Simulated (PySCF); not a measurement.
# Rb2⁻: basis, grid and Hamiltonian

The method stays; parts of the set-up, such as the basis or the Hamiltonian, are changed.

Method: method and basis as typed in the scripts; program: PySCF 2.14.0.

4 further runs of the same task are left out: 2 for a known fault of the program, 2 that didn't finish.

## (1) The system as given

Rb2⁻: 2 atoms, charge -1, spin multiplicity 2.

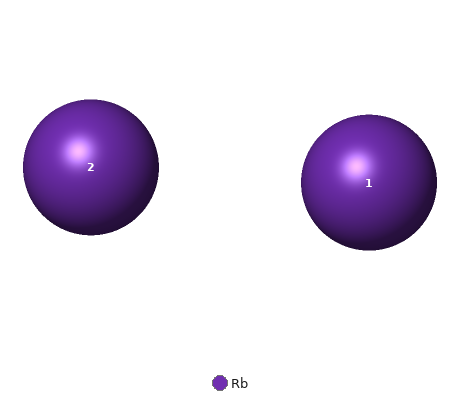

As it starts; rubidium purple; atoms are numbered from 1 in the order of the file.

## (2) The run that the others are compared with

File input.py:

```python
from pyscf import gto, scf
from pyscf.hessian import thermo

mol = gto.M(
    atom='Rb 0 0 0; Rb 0 0 4.22',
    basis='def2-svpd',
    ecp={'Rb': 'def2-svpd'},
    charge=-1,
    spin=1,
    verbose=4,
)
mf = scf.UHF(mol)
mf.kernel()
hess = mf.Hessian().kernel()
print('wavenumber (cm^-1) =', thermo.harmonic_analysis(mol, hess)['freq_wavenumber'].round(1))
mf.dip_moment()
print('orbital energies (hartree):', [e[max(0, n-3):n+3].round(4) for e, n in zip(mf.mo_energy, mol.nelec)])
```

Launch:

```
> OMP_NUM_THREADS=1 python input.py
```

The log of this run is left out.

Base result: E(SCF) = -47.610878 Eh, 13 cycles, ⟨S²⟩ = 1.134, wavenumbers 56 cm⁻¹.

⟨S²⟩ = 1.13 against 0.75 for a pure state: the determinant is spin-contaminated. The bond length is a typed value, not an optimised one, so the wavenumber is not that of the minimum. The dipole of an ion depends on the origin.

## (3) Sbkjc

Run 1 changes basis set: def2-svpd → sbkjc. The core potential changes with it: totals don't compare.

input.py: that of step 2 with these lines changed.

```diff
@@ -5,4 +5,4 @@
     atom='Rb 0 0 0; Rb 0 0 4.22',
-    basis='def2-svpd',
-    ecp={'Rb': 'def2-svpd'},
+    basis='sbkjc',
+    ecp={'Rb': 'sbkjc'},
     charge=-1,
```

Launch:

```
> OMP_NUM_THREADS=1 python input.py
```

Output:

```text
PySCF version 2.14.0

[INPUT] verbose = 4
[INPUT] num. atoms = 2
[INPUT] num. electrons = 3
[INPUT] charge = -1
[INPUT] spin (= nelec alpha-beta = 2S) = 1
[INPUT] symmetry False subgroup None
[INPUT] Mole.unit = angstrom
[INPUT] Symbol           X                Y                Z      unit          X                Y                Z       unit  Magmom
[INPUT]  1 Rb     0.000000000000   0.000000000000   0.000000000000 AA    0.000000000000   0.000000000000   0.000000000000 Bohr   0.0
[INPUT]  2 Rb     0.000000000000   0.000000000000   4.220000000000 AA    0.000000000000   0.000000000000   7.974644245665 Bohr   0.0

nuclear repulsion = 0.125397443345972
number of shells = 8
number of NR pGTOs = 32
number of NR cGTOs = 16
basis = sbkjc
ecp = {'Rb': 'sbkjc'}

******** <class 'pyscf.scf.uhf.UHF'> ********
method = UHF
initial guess = minao
damping factor = 0
level_shift factor = 0
DIIS = <class 'pyscf.scf.diis.CDIIS'>
diis_start_cycle = 1
diis_space = 8
diis_damp = 0
SCF conv_tol = 1e-09
SCF conv_tol_grad = None
SCF max_cycles = 50
direct_scf = True
direct_scf_tol = 1e-13
number electrons alpha = 2  beta = 1
Set gradient conv threshold to 3.16228e-05
init E= -0.144572839352495
[... the frontier-level lines of each cycle are left out ...]

cycle= 1 E= -0.265880658369465  delta_E= -0.121  |g|= 0.0331  |ddm|= 0.823
cycle= 2 E= -0.272742554312466  delta_E= -0.00686  |g|= 0.0167  |ddm|= 0.715
cycle= 3 E= -0.276290121894906  delta_E= -0.00355  |g|= 0.0137  |ddm|= 0.595
cycle= 4 E= -0.281243430436061  delta_E= -0.00495  |g|= 0.00592  |ddm|=  1.2
cycle= 5 E= -0.281884239624565  delta_E= -0.000641  |g|= 0.00107  |ddm|= 0.305
cycle= 6 E= -0.281890935792035  delta_E= -6.7e-06  |g|= 0.000798  |ddm|= 0.21
cycle= 7 E= -0.281895062901522  delta_E= -4.13e-06  |g|= 0.00058  |ddm|= 0.0467
cycle= 8 E= -0.281900466625816  delta_E= -5.4e-06  |g|= 3.18e-05  |ddm|= 0.0241
cycle= 9 E= -0.281900478993928  delta_E= -1.24e-08  |g|= 1.16e-05  |ddm|= 0.00132
cycle= 10 E= -0.281900481073783  delta_E= -2.08e-09  |g|= 2.41e-06  |ddm|= 0.000554
cycle= 11 E= -0.281900481164369  delta_E= -9.06e-11  |g|= 5.22e-08  |ddm|= 8.07e-05
Extra cycle  E= -0.28190048116439  delta_E= -2.13e-14  |g|= 3.6e-08  |ddm|= 8.5e-07
converged SCF energy = -0.28190048116439  <S^2> = 1.2328115  2S+1 = 2.4354149
wavenumber (cm^-1) = [61.5]

WARN: System has nonzero charge -1; the dipole moment is origin-dependent.
Location of origin: [0. 0. 0.]

Dipole moment(X, Y, Z, Debye): -0.00000, -0.00000, -10.13476
orbital energies (hartree): [array([-0.0365, -0.0213,  0.097 ,  0.097 ,  0.1075]), array([-0.0478,  0.1007,  0.1007,  0.1101])]
```

Wall time 1.7 s (1 thread of Arm Neoverse V1, shared host); peak memory 0.13 GiB.

Outcome: E(SCF) = -0.281900 Eh, 11 cycles, ⟨S²⟩ = 1.233, wavenumbers 62 cm⁻¹.

⟨S²⟩ = 1.23 against 0.75 for a pure state: the determinant is spin-contaminated.

## (4) Lanl2dz

Run 2 changes basis set: def2-svpd → lanl2dz. The core potential changes with it: totals don't compare.

input.py: that of step 2 with these lines changed.

```diff
@@ -5,4 +5,4 @@
     atom='Rb 0 0 0; Rb 0 0 4.22',
-    basis='def2-svpd',
-    ecp={'Rb': 'def2-svpd'},
+    basis='lanl2dz',
+    ecp={'Rb': 'lanl2dz'},
     charge=-1,
```

Launch:

```
> OMP_NUM_THREADS=1 python input.py
```

Output:

```text
PySCF version 2.14.0

[INPUT] verbose = 4
[INPUT] num. atoms = 2
[INPUT] num. electrons = 19
[INPUT] charge = -1
[INPUT] spin (= nelec alpha-beta = 2S) = 1
[INPUT] symmetry False subgroup None
[INPUT] Mole.unit = angstrom
[INPUT] Symbol           X                Y                Z      unit          X                Y                Z       unit  Magmom
[INPUT]  1 Rb     0.000000000000   0.000000000000   0.000000000000 AA    0.000000000000   0.000000000000   0.000000000000 Bohr   0.0
[INPUT]  2 Rb     0.000000000000   0.000000000000   4.220000000000 AA    0.000000000000   0.000000000000   7.974644245665 Bohr   0.0

nuclear repulsion = 10.1571929110237
number of shells = 10
number of NR pGTOs = 46
number of NR cGTOs = 24
basis = lanl2dz
ecp = {'Rb': 'lanl2dz'}

******** <class 'pyscf.scf.uhf.UHF'> ********
method = UHF
initial guess = minao
damping factor = 0
level_shift factor = 0
DIIS = <class 'pyscf.scf.diis.CDIIS'>
diis_start_cycle = 1
diis_space = 8
diis_damp = 0
SCF conv_tol = 1e-09
SCF conv_tol_grad = None
SCF max_cycles = 50
direct_scf = True
direct_scf_tol = 1e-13
number electrons alpha = 10  beta = 9
Set gradient conv threshold to 3.16228e-05
init E= -47.2758278118342
[... the frontier-level lines of each cycle are left out ...]

cycle= 1 E= -47.1560582241389  delta_E= 0.12  |g|= 0.0405  |ddm|= 0.974
cycle= 2 E= -47.1614973061585  delta_E= -0.00544  |g|= 0.0152  |ddm|= 0.412
cycle= 3 E= -47.1641647903424  delta_E= -0.00267  |g|= 0.0122  |ddm|= 0.289
cycle= 4 E= -47.1682386471175  delta_E= -0.00407  |g|= 0.00427  |ddm|= 0.67
cycle= 5 E= -47.1685793820551  delta_E= -0.000341  |g|= 0.00128  |ddm|= 0.12
cycle= 6 E= -47.1685976167588  delta_E= -1.82e-05  |g|= 0.000629  |ddm|= 0.13
cycle= 7 E= -47.1686016518884  delta_E= -4.04e-06  |g|= 0.000356  |ddm|= 0.0288
cycle= 8 E= -47.1686039305924  delta_E= -2.28e-06  |g|= 3.33e-05  |ddm|= 0.0106
cycle= 9 E= -47.168603946491  delta_E= -1.59e-08  |g|= 6.42e-06  |ddm|= 0.00137
cycle= 10 E= -47.1686039467734  delta_E= -2.82e-10  |g|= 3.95e-06  |ddm|= 0.000182
Extra cycle  E= -47.1686039469004  delta_E= -1.27e-10  |g|= 2.7e-06  |ddm|= 4.24e-05
converged SCF energy = -47.1686039469004  <S^2> = 1.1788021  2S+1 = 2.3906502
wavenumber (cm^-1) = [60.3]

WARN: System has nonzero charge -1; the dipole moment is origin-dependent.
Location of origin: [0. 0. 0.]

Dipole moment(X, Y, Z, Debye):  0.00000,  0.00000, -10.13476
orbital energies (hartree): [array([-0.6756, -0.0385, -0.0212,  0.0905,  0.0905,  0.099 ]), array([-0.6785, -0.6761, -0.0469,  0.0942,  0.0942,  0.1005])]
```

Run time: 2.3 s. Hardware: 1 thread of Arm Neoverse V1, shared host.

Outcome: E(SCF) = -47.168604 Eh, 10 cycles, ⟨S²⟩ = 1.179, wavenumbers 60 cm⁻¹.

⟨S²⟩ = 1.18 against 0.75 for a pure state: the determinant is spin-contaminated.

## (5) Cartesian functions on

Run 3 changes Cartesian functions: off → on.

input.py: that of step 2 with these lines changed.

```diff
@@ -9,2 +9,3 @@
     spin=1,
+    cart=True,
     verbose=4,
```

Launch:

```
> OMP_NUM_THREADS=1 python input.py
```

Output:

```text
PySCF version 2.14.0

[INPUT] verbose = 4
[INPUT] num. atoms = 2
[INPUT] num. electrons = 19
[INPUT] charge = -1
[INPUT] spin (= nelec alpha-beta = 2S) = 1
[INPUT] symmetry False subgroup None
[INPUT] Mole.unit = angstrom
[INPUT] Cartesian GTO integrals (6d 10f)
[INPUT] Symbol           X                Y                Z      unit          X                Y                Z       unit  Magmom
[INPUT]  1 Rb     0.000000000000   0.000000000000   0.000000000000 AA    0.000000000000   0.000000000000   0.000000000000 Bohr   0.0
[INPUT]  2 Rb     0.000000000000   0.000000000000   4.220000000000 AA    0.000000000000   0.000000000000   7.974644245665 Bohr   0.0

nuclear repulsion = 10.1571929110237
number of shells = 22
number of NR pGTOs = 80
number of NR cGTOs = 58
basis = def2-svpd
ecp = {'Rb': 'def2-svpd'}

******** <class 'pyscf.scf.uhf.UHF'> ********
method = UHF
initial guess = minao
damping factor = 0
level_shift factor = 0
DIIS = <class 'pyscf.scf.diis.CDIIS'>
diis_start_cycle = 1
diis_space = 8
diis_damp = 0
SCF conv_tol = 1e-09
SCF conv_tol_grad = None
SCF max_cycles = 50
direct_scf = True
direct_scf_tol = 1e-13
number electrons alpha = 10  beta = 9
Set gradient conv threshold to 3.16228e-05
init E= -41.6762248874744
[... the frontier-level lines of each cycle are left out ...]

cycle= 1 E= -47.5330466880886  delta_E= -5.86  |g|= 0.359  |ddm|=  1.6
cycle= 2 E= -47.5998654354907  delta_E= -0.0668  |g|= 0.0612  |ddm|= 1.19
cycle= 3 E= -47.6059701256834  delta_E= -0.0061  |g|= 0.0152  |ddm|= 0.515
cycle= 4 E= -47.6079611297759  delta_E= -0.00199  |g|= 0.0108  |ddm|= 0.248
cycle= 5 E= -47.609628153642  delta_E= -0.00167  |g|= 0.00691  |ddm|= 0.315
cycle= 6 E= -47.6106857099628  delta_E= -0.00106  |g|= 0.0041  |ddm|= 0.35
cycle= 7 E= -47.6111137639513  delta_E= -0.000428  |g|= 0.00136  |ddm|= 0.299
cycle= 8 E= -47.6111364279604  delta_E= -2.27e-05  |g|= 0.000536  |ddm|= 0.0384
cycle= 9 E= -47.6111407064177  delta_E= -4.28e-06  |g|= 0.000133  |ddm|= 0.0257
cycle= 10 E= -47.6111409081576  delta_E= -2.02e-07  |g|= 4.29e-05  |ddm|= 0.011
cycle= 11 E= -47.6111409335801  delta_E= -2.54e-08  |g|= 1.75e-05  |ddm|= 0.00378
cycle= 12 E= -47.6111409370865  delta_E= -3.51e-09  |g|= 7.29e-06  |ddm|= 0.000736
cycle= 13 E= -47.6111409379675  delta_E= -8.81e-10  |g|= 3.94e-06  |ddm|= 0.000704
Extra cycle  E= -47.6111409381288  delta_E= -1.61e-10  |g|= 2.76e-06  |ddm|= 0.000119
converged SCF energy = -47.6111409381288  <S^2> = 1.1342684  2S+1 = 2.3530987
wavenumber (cm^-1) = [55.9]

WARN: System has nonzero charge -1; the dipole moment is origin-dependent.
Location of origin: [0. 0. 0.]

Dipole moment(X, Y, Z, Debye):  0.00000,  0.00000, -10.13476
orbital energies (hartree): [array([-0.7039, -0.0432, -0.0238,  0.063 ,  0.0638,  0.0638]), array([-0.7067, -0.7044, -0.0502,  0.0612,  0.0654,  0.0654])]
```

Run time: 7.8 s. Hardware: 1 thread of Arm Neoverse V1, shared host.

Result: E(SCF) = -47.611141 Eh (-0.0072 eV from the base), 13 cycles, ⟨S²⟩ = 1.134, wavenumbers 56 cm⁻¹.

## (6) Density fitting def2-universal-jkfit

Run 4 changes density fitting: none → def2-universal-jkfit.

input.py: that of step 2 with these lines changed.

```diff
@@ -12,2 +12,3 @@
 mf = scf.UHF(mol)
+mf = mf.density_fit(auxbasis='def2-universal-jkfit')
 mf.kernel()
```

Launch:

```
> OMP_NUM_THREADS=1 python input.py
```

Output:

```text
PySCF version 2.14.0

[INPUT] verbose = 4
[INPUT] num. atoms = 2
[INPUT] num. electrons = 19
[INPUT] charge = -1
[INPUT] spin (= nelec alpha-beta = 2S) = 1
[INPUT] symmetry False subgroup None
[INPUT] Mole.unit = angstrom
[INPUT] Symbol           X                Y                Z      unit          X                Y                Z       unit  Magmom
[INPUT]  1 Rb     0.000000000000   0.000000000000   0.000000000000 AA    0.000000000000   0.000000000000   0.000000000000 Bohr   0.0
[INPUT]  2 Rb     0.000000000000   0.000000000000   4.220000000000 AA    0.000000000000   0.000000000000   7.974644245665 Bohr   0.0

nuclear repulsion = 10.1571929110237
number of shells = 22
number of NR pGTOs = 76
number of NR cGTOs = 54
basis = def2-svpd
ecp = {'Rb': 'def2-svpd'}

******** <class 'pyscf.df.df_jk.DFUHF'> ********
method = DFUHF
initial guess = minao
damping factor = 0
level_shift factor = 0
DIIS = <class 'pyscf.scf.diis.CDIIS'>
diis_start_cycle = 1
diis_space = 8
diis_damp = 0
SCF conv_tol = 1e-09
SCF conv_tol_grad = None
SCF max_cycles = 50
direct_scf = False
number electrons alpha = 10  beta = 9
Set gradient conv threshold to 3.16228e-05
******** <class 'pyscf.df.df.DF'> ********
auxbasis = def2-universal-jkfit
init E= -41.7234112399509
[... the frontier-level lines of each cycle are left out ...]

cycle= 1 E= -47.5357740760113  delta_E= -5.81  |g|= 0.357  |ddm|=  2.4
cycle= 2 E= -47.5995565161722  delta_E= -0.0638  |g|= 0.0582  |ddm|= 1.98
cycle= 3 E= -47.6056969053238  delta_E= -0.00614  |g|= 0.0153  |ddm|= 0.376
cycle= 4 E= -47.6077747645752  delta_E= -0.00208  |g|= 0.0109  |ddm|= 0.18
cycle= 5 E= -47.60951397102  delta_E= -0.00174  |g|= 0.00681  |ddm|= 0.185
cycle= 6 E= -47.6105344233944  delta_E= -0.00102  |g|= 0.00375  |ddm|= 0.212
cycle= 7 E= -47.6108641520725  delta_E= -0.00033  |g|= 0.00127  |ddm|= 0.171
cycle= 8 E= -47.6108863966646  delta_E= -2.22e-05  |g|= 0.000402  |ddm|= 0.0348
cycle= 9 E= -47.6108888197553  delta_E= -2.42e-06  |g|= 0.000107  |ddm|= 0.0178
cycle= 10 E= -47.610888968694  delta_E= -1.49e-07  |g|= 3.33e-05  |ddm|= 0.0102
cycle= 11 E= -47.610888981832  delta_E= -1.31e-08  |g|= 1.11e-05  |ddm|= 0.00229
cycle= 12 E= -47.6108889829289  delta_E= -1.1e-09  |g|= 4.22e-06  |ddm|= 0.000344
cycle= 13 E= -47.6108889831351  delta_E= -2.06e-10  |g|= 2.15e-06  |ddm|= 0.000181
Extra cycle  E= -47.6108889831814  delta_E= -4.63e-11  |g|= 1.5e-06  |ddm|= 3.71e-05
converged SCF energy = -47.6108889831814  <S^2> = 1.1343975  2S+1 = 2.3532085
wavenumber (cm^-1) = [55.7]

WARN: System has nonzero charge -1; the dipole moment is origin-dependent.
Location of origin: [0. 0. 0.]

Dipole moment(X, Y, Z, Debye): -0.00000,  0.00000, -10.13476
orbital energies (hartree): [array([-0.7029, -0.0429, -0.0235,  0.064 ,  0.064 ,  0.0647]), array([-0.7056, -0.7034, -0.0492,  0.063 ,  0.0654,  0.0654])]
```

It took 7.5 s on 1 thread of Arm Neoverse V1, shared host; peak memory 0.25 GiB.

This run: E(SCF) = -47.610889 Eh (-0.0003 eV from the base), 13 cycles, ⟨S²⟩ = 1.134, wavenumbers 56 cm⁻¹.

## (7) Comparison

| run | E(SCF) (hartree) | from base (eV) | cycles | gap, α spin (eV) | functions | after the SCF |
| --- | --- | --- | --- | --- | --- | --- |
| base | -47.610878 | 0 | 13 | 2.39 | 54 | highest mode 56 cm⁻¹ |
| sbkjc | -0.281900 | not comparable | 11 | 3.22 | 16 | highest mode 62 cm⁻¹ |
| lanl2dz | -47.168604 | not comparable | 10 | 3.04 | 24 | highest mode 60 cm⁻¹ |
| Cartesian functions on | -47.611141 | -0.0072 | 13 | 2.36 | 58 | highest mode 56 cm⁻¹ |
| density fitting def2-universal-jkfit | -47.610889 | -0.0003 | 13 | 2.38 | 54 | highest mode 56 cm⁻¹ |

Wall time on 1 thread of Arm Neoverse V1, shared host, start-up included: base 7.8 s; sbkjc 1.7 s; lanl2dz 2.3 s; Cartesian functions on 7.8 s; density fitting def2-universal-jkfit 7.5 s.

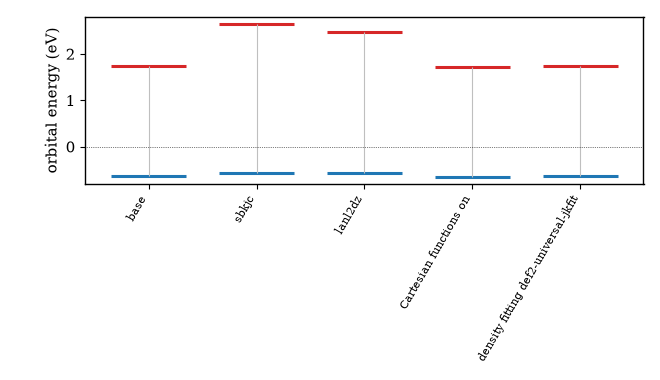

Frontier levels by run: filled blue, empty red. Open-shell runs show the α spin alone.

Of the runs whose energies can be compared, “Cartesian functions on” moves the SCF energy most (-0.007 eV).
